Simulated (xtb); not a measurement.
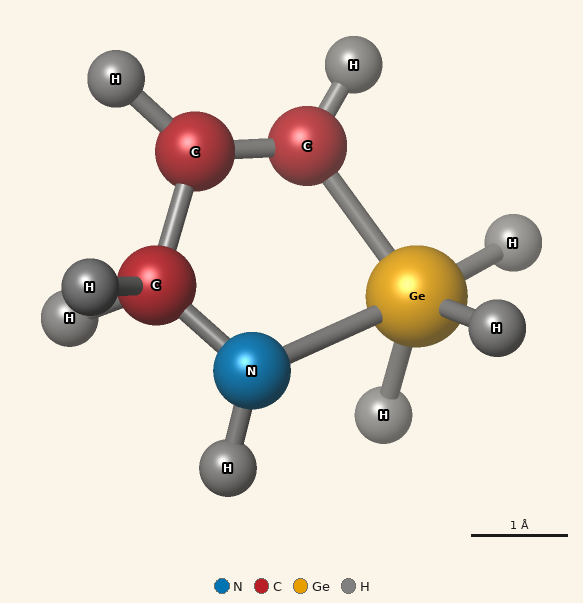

Fig. 1: The starting structure (ball-and-stick view, seen at a tilt). Sticks mark near contacts. Bond lengths as drawn: C–C 1.27 to 1.52 Å, C–Ge 1.94 Å, C–H 1.02 to 1.26 Å, C–N 1.34 Å, Ge–H 1.41 to 1.58 Å, Ge–N 2.16 Å and H–N 1.06 Å.

# Geometry relaxation, with input and output: C3H8GeN (part 1 of 3)

The run: geometry relaxation of C3H8GeN, multiplicity 2. Method and program: GFN2-xTB (xtb 6.7.1).

What the program printed
```
* xtb version 6.7.1
   ID    Z sym.   atoms
    1    7 n      1
    2    6 c      2-4
    3   32 ge     5
    4    1 h      6-13

           -------------------------------------------------
          |                Calculation Setup                |
           -------------------------------------------------

          program call               : xtb struc.tmol --opt normal --gfn2 --input detailed.inp
          coordinate file            : struc.tmol
          omp threads                :                     1

           -------------------------------------------------
          |                 G F N 2 - x T B                 |
           -------------------------------------------------

      * Hamiltonian:
        H0-scaling (s, p, d)           1.850000    2.230000    2.230000
        zeta-weighting                 0.500000
      * Dispersion:
        s8                             2.700000
        a1                             0.520000
        a2                             5.000000
        s9                             5.000000
      * Repulsion:
        kExp                           1.500000    1.000000
        rExp                           1.000000
      * Coulomb:
        alpha                          2.000000
        third order                    shell-resolved
        anisotropic                    true
        a3                             3.000000
        a5                             4.000000
        cn-shift                       1.200000
        cn-exp                         4.000000
        max-rad                        5.000000

          ...................................................
          :                      SETUP                      :
          :.................................................:
          :  # basis functions                  34          :
          :  # atomic orbitals                  33          :
          :  # shells                           19          :
          :  # electrons                        29          :
          :  max. iterations                   250          :
          :  Hamiltonian                  GFN2-xTB          :
          :  restarted?                      false          :
          :  GBSA solvation                  false          :
          :  PC potential                    false          :
          :  electronic temp.          300.0000000     K    :
          :  accuracy                    1.0000000          :
          :  -> integral cutoff          0.2500000E+02      :
          :  -> integral neglect         0.1000000E-07      :
          :  -> SCF convergence          0.1000000E-05 Eh   :
          :  -> wf. convergence          0.1000000E-03 e    :
          :  Broyden damping             0.4000000          :
          :  net charge                          0          :
          :  unpaired electrons                  1          :
          ...................................................

 iter      E             dE          RMSdq      gap      omega  full diag
   1    -15.1510838 -0.151511E+02  0.557E+00    3.14       0.0  T
   2    -15.0486424  0.102441E+00  0.818E+00    3.58       1.0  T
   3    -15.3822410 -0.333599E+00  0.406E+00    3.82       1.0  T
   4    -15.3431404  0.391005E-01  0.290E+00    3.98       1.0  T
   5    -15.3887221 -0.455817E-01  0.994E-01    3.62       1.0  T
   6    -15.3935815 -0.485937E-02  0.284E-01    3.78       1.0  T
   7    -15.3937007 -0.119198E-03  0.191E-01    3.81       1.0  T
   8    -15.3938334 -0.132680E-03  0.725E-02    3.82       1.0  T
   9    -15.3938422 -0.883786E-05  0.337E-02    3.83       1.0  T
  10    -15.3938484 -0.614272E-05  0.115E-02    3.83       2.4  T
  11    -15.3938484 -0.778705E-07  0.657E-03    3.83       4.2  T
  12    -15.3938486 -0.128318E-06  0.271E-03    3.83      10.2  T
  13    -15.3938486 -0.345980E-07  0.994E-04    3.83      27.9  T
  14    -15.3938486 -0.127290E-08  0.176E-04    3.83     157.3  T

   *** convergence criteria satisfied after 14 iterations ***

         #    Occupation            Energy/Eh            Energy/eV
      -------------------------------------------------------------
         1        2.0000           -0.6496837             -17.6788
       ...           ...                  ...                  ...
         9        2.0000           -0.4677944             -12.7293
        10        2.0000           -0.4371152             -11.8945
        11        2.0000           -0.4300889             -11.7033
        12        2.0000           -0.4220815             -11.4854
        13        2.0000           -0.4063519             -11.0574
        14        2.0000           -0.3832257             -10.4281
        15        1.0000           -0.3570354              -9.7154 (HOMO)
        16                         -0.2163027              -5.8859 (LUMO)
        17                         -0.0823703              -2.2414
        18                         -0.0456003              -1.2408
        19                         -0.0320143              -0.8712
        20                         -0.0042562              -0.1158
       ...                                ...                  ...
        33                          1.3481087              36.6839
      -------------------------------------------------------------
                  HL-Gap            0.1407327 Eh            3.8295 eV
             Fermi-level           -0.3283998 Eh           -8.9362 eV

 SCC (total)                   0 d,  0 h,  0 min,  0.018 sec
 SCC setup                      ...        0 min,  0.000 sec (  1.790%)
 Dispersion                     ...        0 min,  0.000 sec (  0.597%)
 classical contributions        ...        0 min,  0.000 sec (  0.202%)
 integral evaluation            ...        0 min,  0.002 sec ( 11.889%)
 iterations                     ...        0 min,  0.009 sec ( 53.613%)
 molecular gradient             ...        0 min,  0.005 sec ( 30.370%)
 printout                       ...        0 min,  0.000 sec (  1.407%)

         :::::::::::::::::::::::::::::::::::::::::::::::::::::
         ::                     SUMMARY                     ::
         :::::::::::::::::::::::::::::::::::::::::::::::::::::
         :: total energy             -15.190249838023 Eh    ::
         :: gradient norm              0.174469082573 Eh/a0 ::
         :: HOMO-LUMO gap              3.829531904804 eV    ::
         ::.................................................::
         :: SCC energy               -15.393836111521 Eh    ::
         :: -> isotropic ES            0.005328799357 Eh    ::
         :: -> anisotropic ES          0.003681784836 Eh    ::
         :: -> anisotropic XC          0.012328980148 Eh    ::
         :: -> dispersion             -0.008391531564 Eh    ::
         :: repulsion energy           0.203586273498 Eh    ::
         :: add. restraining           0.000000000000 Eh    ::
         :: total charge               0.000000000000 e     ::
         :::::::::::::::::::::::::::::::::::::::::::::::::::::

      -----------------------------------------------------------
     |                   =====================                   |
     |                        A N C O P T                        |
     |                   =====================                   |
     |               Approximate Normal Coordinate               |
     |                Rational Function Optimizer                |
      -----------------------------------------------------------
      -----------------------------------------------------------
     |                   =====================                   |
     |                        A N C O P T                        |
     |                   =====================                   |
     |               Approximate Normal Coordinate               |
     |                Rational Function Optimizer                |
      -----------------------------------------------------------

          ...................................................
          :                      SETUP                      :
          :.................................................:
          :   optimization level            normal          :
          :   max. optcycles                   200          :
          :   ANC micro-cycles                  20          :
          :   degrees of freedom                33          :
          :.................................................:
          :   RF solver                   davidson          :
          :   write xtbopt.log                true          :
          :   linear?                        false          :
          :   energy convergence         0.5000000E-05 Eh   :
          :   grad. convergence          0.1000000E-02 Eh/α :
          :   maxmium RF displ.          1.0000000          :
          :   Hlow (freq-cutoff)         0.1000000E-01      :
          :   Hmax (freq-cutoff)         5.0000000          :
          :   S6 in model hess.         20.0000000          :
          ...................................................

generating ANC from exact Hessian ...
Using Lindh-Hessian (1995)
 Shifting diagonal of input Hessian by    7.0638995731202737E-003
 Lowest  eigenvalues of input Hessian
    0.000000    0.000000    0.000000    0.000000    0.000000    0.000000
    0.010000    0.010057    0.012614    0.014844    0.019189    0.021432
    0.022858    0.024842    0.033399    0.034995    0.036742    0.049727
 Highest eigenvalues
    0.748556    0.990086    1.103652    1.363854    1.670877    2.056140

........................................................................
.............................. CYCLE    1 ..............................
........................................................................

 iter      E             dE          RMSdq      gap      omega  full diag
   1    -15.3938486 -0.153938E+02  0.245E-04    3.83       0.0  T
   2    -15.3938486 -0.173035E-10  0.144E-04    3.83     192.7  T
   3    -15.3938486  0.141911E-09  0.164E-04    3.83     168.7  T
     SCC iter.                  ...        0 min,  0.003 sec
     gradient                   ...        0 min,  0.005 sec
 * total energy  :   -15.1902498 Eh     change        0.1130314E-09 Eh
   gradient norm :     0.1744687 Eh/α   predicted     0.0000000E+00 (-100.00%)
   displ. norm   :     0.3129749 α      lambda       -0.3860735E-01
   maximum displ.:     0.1921784 α      in ANC's #25, #15, #17, ...

........................................................................
.............................. CYCLE    2 ..............................
........................................................................

 iter      E             dE          RMSdq      gap      omega  full diag
   1    -15.4025336 -0.154025E+02  0.792E-01    3.69       0.0  T
   2    -15.4027309 -0.197296E-03  0.429E-01    3.68       1.0  T
   3    -15.4015484  0.118253E-02  0.442E-01    3.78       1.0  T
   4    -15.4028439 -0.129552E-02  0.945E-02    3.72       1.0  T
   5    -15.4028263  0.175345E-04  0.968E-02    3.71       1.0  T
   6    -15.4028770 -0.507050E-04  0.406E-02    3.71       1.0  T
   7    -15.4028842 -0.712448E-05  0.167E-02    3.71       1.7  T
   8    -15.4028851 -0.881544E-06  0.980E-03    3.71       2.8  T
   9    -15.4028855 -0.437547E-06  0.197E-03    3.71      14.0  T
  10    -15.4028855 -0.161502E-07  0.593E-04    3.71      46.8  T
  11    -15.4028855 -0.912118E-09  0.146E-04    3.71     189.4  T
     SCC iter.                  ...        0 min,  0.009 sec
     gradient                   ...        0 min,  0.005 sec
 * total energy  :   -15.2163512 Eh     change       -0.2610131E-01 Eh
   gradient norm :     0.0722848 Eh/α   predicted    -0.2119453E-01 ( -18.80%)
   displ. norm   :     0.2733512 α      lambda       -0.1311048E-01
   maximum displ.:     0.1370532 α      in ANC's #25, #18, #10, ...

........................................................................
.............................. CYCLE    3 ..............................
........................................................................

 iter      E             dE          RMSdq      gap      omega  full diag
   1    -15.4177938 -0.154178E+02  0.501E-01    3.68       0.0  T
   2    -15.4178296 -0.357745E-04  0.274E-01    3.64       1.0  T
   3    -15.4169304  0.899180E-03  0.433E-01    3.72       1.0  T
   4    -15.4181173 -0.118697E-02  0.114E-01    3.69       1.0  T
   5    -15.4181199 -0.260377E-05  0.791E-02    3.67       1.0  T
   6    -15.4181482 -0.282836E-04  0.415E-02    3.68       1.0  T
   7    -15.4181562 -0.799781E-05  0.135E-02    3.67       2.1  T
   8    -15.4181568 -0.615461E-06  0.655E-03    3.67       4.2  T
   9    -15.4181571 -0.225141E-06  0.246E-03    3.67      11.3  T
  10    -15.4181571 -0.347604E-07  0.745E-04    3.67      37.2  T
  11    -15.4181571 -0.194051E-08  0.218E-04    3.67     127.4  T
     SCC iter.                  ...        0 min,  0.008 sec
     gradient                   ...        0 min,  0.005 sec
 * total energy  :   -15.2211376 Eh     change       -0.4786416E-02 Eh
   gradient norm :     0.0322216 Eh/α   predicted    -0.7045051E-02 (  47.19%)
   displ. norm   :     0.1941937 α      lambda       -0.3409746E-02
   maximum displ.:     0.0907272 α      in ANC's #9, #10, #12, ...

........................................................................
.............................. CYCLE    4 ..............................
........................................................................

 iter      E             dE          RMSdq      gap      omega  full diag
   1    -15.4129387 -0.154129E+02  0.299E-01    3.72       0.0  T
   2    -15.4129192  0.194544E-04  0.207E-01    3.70       1.0  T
   3    -15.4125511  0.368078E-03  0.201E-01    3.74       1.0  T
   4    -15.4129681 -0.416963E-03  0.608E-02    3.71       1.0  T
   5    -15.4129791 -0.110139E-04  0.361E-02    3.71       1.0  T
   6    -15.4129833 -0.416340E-05  0.205E-02    3.71       1.4  T
   7    -15.4129850 -0.167670E-05  0.906E-03    3.71       3.1  T
   8    -15.4129854 -0.477387E-06  0.119E-03    3.71      23.3  T
   9    -15.4129855 -0.949099E-08  0.466E-04    3.71      59.5  T
  10    -15.4129855 -0.511797E-09  0.310E-04    3.71      89.4  T
     SCC iter.                  ...        0 min,  0.007 sec
     gradient                   ...        0 min,  0.005 sec
 * total energy  :   -15.2223537 Eh     change       -0.1216114E-02 Eh
   gradient norm :     0.0128428 Eh/α   predicted    -0.1769164E-02 (  45.48%)
   displ. norm   :     0.0947768 α      lambda       -0.7438445E-03
   maximum displ.:     0.0480716 α      in ANC's #10, #9, #12, ...

........................................................................
.............................. CYCLE    5 ..............................
........................................................................
```

Timing: the xtb run behind this (13 atoms in its input) took 0.29 s (wall time) on one thread of Intel Xeon at 2.5 GHz (Skylake/Cascade Lake). The command was `xtb struc.tmol --opt normal --gfn2 --input detailed.inp > xtb.out`. The host was shared with other jobs.
